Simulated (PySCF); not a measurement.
# C₆H₁₃N: runs on many settings

Aim: see how C₆H₁₃N (`C=NC(C)(C)CC`) answers to the choice of functional, basis, grid and SCF options, and what happens with inputs that are wrong on purpose.

Programs: PySCF 2.14.0, with density-fitted response routines of our own. Each step states its level of theory. These are calculated values for one molecule in the gas phase, unless marked as measured. Atoms count from 0, in the outputs and in this text.

## 1. Starting geometry

20 atoms, charge 0, multiplicity 1; geometry from: GFN2-xTB.

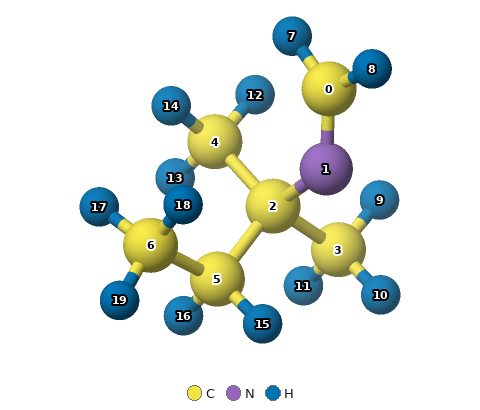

The starting geometry (carbon yellow, nitrogen purple, hydrogen blue), atoms numbered; sticks join atoms by distance.

## 2. Ultraviolet spectrum: SCAN/ANO-RCC-VDZP

What the job is given:

```
{"job": {"kind": "uv", "xc": "SCAN", "basis": "ANO-RCC-VDZP", "nstates": 3, "ntriplets": 0, "tda": false, "scf": {"max_cycle": 2}}, "charge": 0, "multiplicity": 1}
C     -0.491142     2.016899    -0.984523
N     -0.187381     0.819444    -1.165092
C     -0.362795    -0.224118    -0.185445
C     -1.324195    -1.232781    -0.833496
C     -0.925827     0.210754     1.172612
C      1.014821    -0.900692    -0.024398
C      2.082844     0.001894     0.582119
H     -0.918223     2.451232    -0.076206
H     -0.318547     2.704982    -1.801960
H     -2.302995    -0.780208    -0.975373
H     -0.941690    -1.536862    -1.803830
H     -1.431002    -2.111089    -0.202492
H     -1.939896     0.590033     1.061791
H     -0.952008    -0.645524     1.841193
H     -0.310843     0.984235     1.625648
H      1.344003    -1.215279    -1.015890
H      0.893573    -1.792136     0.594121
H      1.858924     0.241583     1.618510
H      2.159574     0.927468     0.015845
H      3.047656    -0.499157     0.553830
```

Method: TDDFT SCAN/ANO-RCC-VDZP, vertical, gas phase, core orbitals frozen in the response.

Started as:

```sh
$ OMP_NUM_THREADS=1 python probes_run.py task.json out
```

The driver reads the jobs from task.json and runs them one after another.

The program printed:

```text
final grid: 148080 points
cycle   1  E = -291.0278612950  dE =  3.741e-01  |g| = 6.233e-01  |ddm| = 5.916e+00
cycle   2  E = -290.9090821036  dE =  1.188e-01  |g| = 9.041e-01  |ddm| = 1.902e+00
SCF not converged, last energy = -290.9090821036
```

It took 15 s on 1 thread of AMD EPYC 9R45, shared host; peak memory 0.49 GiB.

Diagnosis: The cap of 2 cycles ended the SCF at a gradient of 9.0e-01. Cure: raise the cap. Numbers printed on the way are no properties of the molecule.

## 3. Nuclear shieldings: BP86/6-31G*

Same as in step 2 but for these lines:

```diff
@@ -1,2 +1,2 @@
-{"job": {"kind": "uv", "xc": "SCAN", "basis": "ANO-RCC-VDZP", "nstates": 3, "ntriplets": 0, "tda": false, "scf": {"max_cycle": 2}}, "charge": 0, "multiplicity": 1}
+{"job": {"kind": "nmr", "xc": "BP86", "basis": "6-31G*", "pop": false}, "charge": 0, "multiplicity": 1}
 C     -0.491142     2.016899    -0.984523
```

Method: GIAO BP86/6-31G* NMR shielding, non-relativistic, gas phase.

The program printed:

```text
coarse grid: 15640 points
cycle   1  E = -291.1206798423  dE =  4.340e-01  |g| = 6.815e-01  |ddm| = 3.907e+00
cycle   2  E = -290.9264865751  dE =  1.942e-01  |g| = 1.087e+00  |ddm| = 2.001e+00
cycle   3  E = -291.2262502059  dE = -2.998e-01  |g| = 3.130e-01  |ddm| = 1.406e+00
cycle   4  E = -291.2494817400  dE = -2.323e-02  |g| = 4.181e-02  |ddm| = 2.758e-01
cycle   5  E = -291.2498061685  dE = -3.244e-04  |g| = 1.795e-02  |ddm| = 6.130e-02
cycle   6  E = -291.2498827668  dE = -7.660e-05  |g| = 4.830e-03  |ddm| = 2.476e-02
cycle   7  E = -291.2498875627  dE = -4.796e-06  |g| = 9.498e-04  |ddm| = 5.218e-03
final grid: 148080 points
cycle   8  E = -291.1724471116  dE = -7.376e-05  |g| = 1.015e-02  |ddm| = 4.939e-02
cycle   9  E = -291.1724138001  dE =  3.331e-05  |g| = 1.496e-02  |ddm| = 2.532e-02
cycle  10  E = -291.1724718040  dE = -5.800e-05  |g| = 3.135e-03  |ddm| = 1.669e-02
cycle  11  E = -291.1724742062  dE = -2.402e-06  |g| = 6.937e-04  |ddm| = 3.079e-03
cycle  12  E = -291.1724743146  dE = -1.084e-07  |g| = 1.953e-04  |ddm| = 7.780e-04
cycle  13  E = -291.1724743238  dE = -9.265e-09  |g| = 2.414e-05  |ddm| = 2.392e-04
cycle  14  E = -291.1724743240  dE = -1.124e-10  |g| = 1.062e-05  |ddm| = 3.460e-05
converged SCF energy = -291.1724743240

GIAO shielding tensors (ppm)
atom      isotropic    diamagn.    paramagn.     s11        s22        s33       span
  0 C       57.914     258.542    -200.629    -23.913     57.669    139.985    163.898
  1 N     -102.353     320.522    -422.874   -418.055   -139.753    250.750    668.805
  2 C      130.015     237.344    -107.329    114.270    129.273    146.503     32.233
  3 C      158.369     249.875     -91.506    141.174    145.781    188.152     46.978
  4 C      172.381     252.407     -80.025    157.437    174.417    185.291     27.853
  5 C      153.429     245.183     -91.754    141.918    144.931    173.439     31.521
  6 C      181.754     248.240     -66.486    174.871    179.030    191.360     16.489
  7 H       24.703      32.440      -7.737     22.657     23.674     27.778      5.122
  8 H       25.051      29.548      -4.497     23.586     24.737     26.831      3.245
  9 H       31.470      30.926       0.544     27.725     29.578     37.107      9.382
 10 H       30.634      30.639      -0.006     27.195     29.037     35.668      8.473
 11 H       31.060      31.271      -0.211     28.215     29.111     35.853      7.638
 12 H       31.372      32.427      -1.055     28.416     28.699     37.001      8.585
 13 H       31.287      32.302      -1.015     28.478     29.435     35.946      7.469
 14 H       30.862      33.346      -2.483     27.011     29.836     35.739      8.728
 15 H       30.174      31.103      -0.929     25.249     30.845     34.428      9.180
 16 H       30.571      31.709      -1.138     26.809     30.723     34.180      7.371
 17 H       31.585      31.362       0.223     26.992     31.157     36.606      9.613
 18 H       31.668      31.009       0.659     26.880     31.576     36.549      9.669
 19 H       31.528      29.557       1.970     27.002     29.095     38.486     11.484
```

Wall time 19 s (1 thread of AMD EPYC 9R45, shared host); peak memory 0.6 GiB.

The references, computed at this level on geometries of the same kind, shield at (ppm): ¹H TMS 32.35, ¹³C TMS 192.2, ¹⁵N NH3 258.8. Their shielding less the atom's gives the shift. The references are single molecules in the gas phase, so shifts against H2O, NH3, PH3, H3PO4 or CFCl3 are not on the usual liquid scales and can be off by tens of ppm. Atoms listed in one row are averaged.

```
                      atoms                               environment  σ (ppm)  δ (ppm)
                         C0                                C=N carbon     57.9    134.3
                         C2  fully substituted sp3 carbon bonded to N    130.0     62.2
                         C5                                   sp3 CH2    153.4     38.8
                     C3, C4                             methyl carbon    165.4     26.8
                         C6                             methyl carbon    181.8     10.4
                         H7                  hydrogen on a C=N carbon    24.70     7.64
                         H8                  hydrogen on a C=N carbon    25.05     7.30
                   H15, H16                    hydrogen on an sp3 CH2    30.37     1.97
H9, H10, H11, H12, H13, H14               hydrogen on a methyl carbon    31.11     1.23
              H17, H18, H19               hydrogen on a methyl carbon    31.59     0.75
                         N1                            imine nitrogen   -102.4    361.1
```

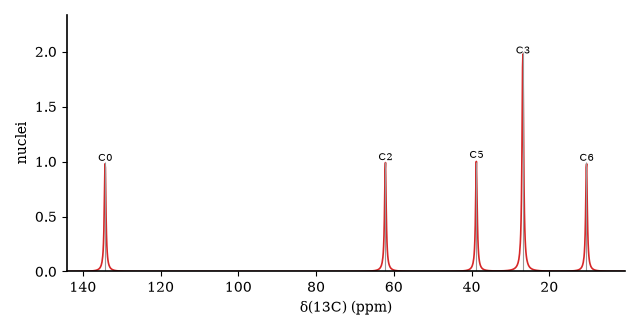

¹³C lines at the computed shifts, without couplings. Lines are broadened to a width of 0.50 ppm (Lorentzian).

The fields below are evaluated on a grid from the run's orbitals.

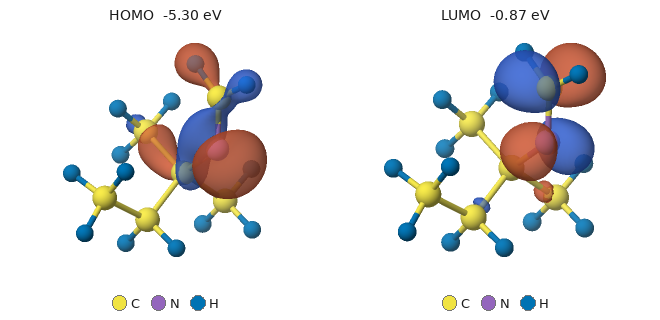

BP86/6-31G* orbitals near the gap, drawn at the value that encloses 70 % of each; the two colours are the two signs.

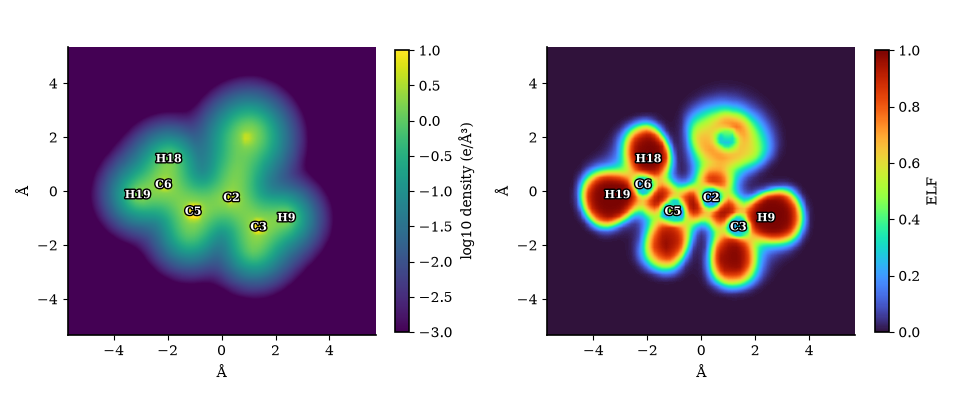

Density (left) and ELF (right) in a plane through or near 7 of the atoms.

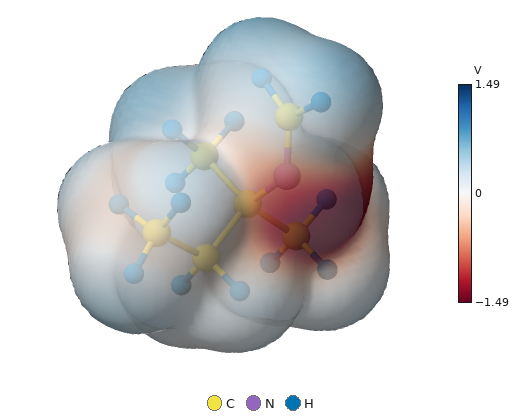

Electrostatic potential on the surface of density 0.002 e/bohr³; red is low, blue high. It runs from -1.49 V near N1 to 0.62 V near H7.

## 4. NMR shieldings: PBE0/3-21G

Same as in step 3 but for these lines:

```diff
@@ -1,2 +1,2 @@
-{"job": {"kind": "nmr", "xc": "BP86", "basis": "6-31G*", "pop": false}, "charge": 0, "multiplicity": 1}
+{"job": {"kind": "nmr", "xc": "PBE0", "basis": "3-21G", "pop": true, "grid": 3}, "charge": 0, "multiplicity": 1}
 C     -0.491142     2.016899    -0.984523
```

With the program's defaults for keys left out, this is: GIAO PBE0/3-21G NMR shielding, non-relativistic, gas phase.

The program printed:

```text
coarse grid: 15640 points
cycle   1  E = -289.1972832725  dE =  5.149e-01  |g| = 4.075e-01  |ddm| = 4.021e+00
cycle   2  E = -289.1736890544  dE =  2.359e-02  |g| = 5.270e-01  |ddm| = 1.062e+00
cycle   3  E = -289.2395423933  dE = -6.585e-02  |g| = 1.205e-01  |ddm| = 6.115e-01
cycle   4  E = -289.2426611394  dE = -3.119e-03  |g| = 2.569e-02  |ddm| = 1.180e-01
cycle   5  E = -289.2428077096  dE = -1.466e-04  |g| = 4.355e-03  |ddm| = 3.409e-02
cycle   6  E = -289.2428126871  dE = -4.978e-06  |g| = 8.458e-04  |ddm| = 7.020e-03
final grid: 226120 points
cycle   7  E = -289.2541177559  dE = -5.658e-05  |g| = 7.958e-03  |ddm| = 2.953e-02
cycle   8  E = -289.2541149593  dE =  2.797e-06  |g| = 8.648e-03  |ddm| = 1.898e-02
cycle   9  E = -289.2541338093  dE = -1.885e-05  |g| = 1.660e-03  |ddm| = 1.114e-02
cycle  10  E = -289.2541344444  dE = -6.351e-07  |g| = 2.482e-04  |ddm| = 1.586e-03
cycle  11  E = -289.2541344557  dE = -1.129e-08  |g| = 9.616e-05  |ddm| = 3.700e-04
cycle  12  E = -289.2541344579  dE = -2.226e-09  |g| = 1.432e-05  |ddm| = 1.360e-04
cycle  13  E = -289.2541344580  dE = -4.309e-11  |g| = 4.250e-06  |ddm| = 1.836e-05
converged SCF energy = -289.2541344580

GIAO shielding tensors (ppm)
atom      isotropic    diamagn.    paramagn.     s11        s22        s33       span
  0 C       79.560     252.897    -173.337     -5.971     82.263    162.389    168.360
  1 N      -89.234     327.391    -416.625   -437.264   -101.733    271.295    708.558
  2 C      151.231     232.128     -80.897    134.517    150.936    168.239     33.722
  3 C      177.850     246.525     -68.675    162.398    164.987    206.165     43.767
  4 C      189.991     247.673     -57.682    174.761    191.243    203.968     29.207
  5 C      174.535     239.817     -65.282    163.346    165.220    195.039     31.693
  6 C      198.054     245.702     -47.649    190.611    195.122    208.427     17.817
  7 H       24.862      30.371      -5.509     22.708     24.495     27.384      4.676
  8 H       25.109      29.249      -4.139     23.821     24.487     27.019      3.198
  9 H       32.065      31.502       0.563     27.930     29.554     38.712     10.782
 10 H       31.186      30.993       0.194     27.378     28.927     37.254      9.876
 11 H       31.792      31.558       0.234     28.087     29.791     37.498      9.411
 12 H       31.940      32.293      -0.352     27.969     29.264     38.588     10.619
 13 H       32.051      31.761       0.290     28.923     29.606     37.624      8.701
 14 H       31.400      31.277       0.123     26.752     30.266     37.183     10.431
 15 H       30.933      31.575      -0.642     25.783     31.000     36.015     10.232
 16 H       31.574      32.099      -0.525     27.065     31.499     36.158      9.093
 17 H       32.288      30.138       2.150     27.014     31.824     38.026     11.012
 18 H       32.472      29.520       2.953     26.870     32.263     38.285     11.415
 19 H       32.324      30.975       1.350     27.293     29.305     40.375     13.083
```

Run time: 7.3 s. Hardware: 1 thread of AMD EPYC 9R45, shared host; peak memory 0.56 GiB.

In short: δ C0 129.9, C2 58.3, C5 35.0, C3 25.6, H7 8.41, H8 8.16 ppm (means over like atoms).

[end of part 1 of 2]
